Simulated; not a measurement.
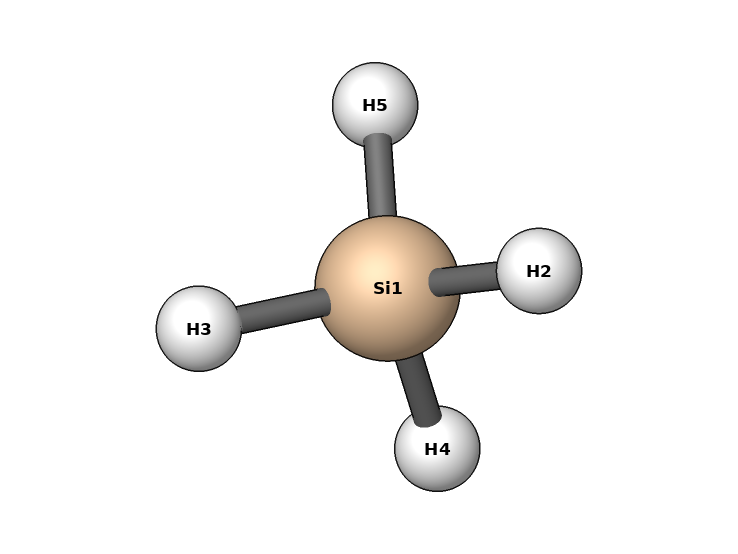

The questions are on Mulliken charges. The geometry was computed by an optimisation with PBE0-D4/def2-TZVP. No frequency run is at hand to confirm it as a minimum. Method: RKS PBE0-D4/def2-TZVP.

List the Mulliken charges.

| atom | value (e) |
| --- | --- |
| Si1 | 0.07 |
| H2 | −0.02 |
| H3 | −0.02 |
| H4 | −0.02 |
| H5 | −0.02 |

Mulliken values depend strongly on the basis set and can even reverse the polarity of a bond.

Timing: the PBE0-D4/def2-TZVP relaxation behind this (5 atoms in its input) needed 0.95 s of wall time on 4 threads of Arm Neoverse V1. The host was shared, so the time is rough. The program was a development build.
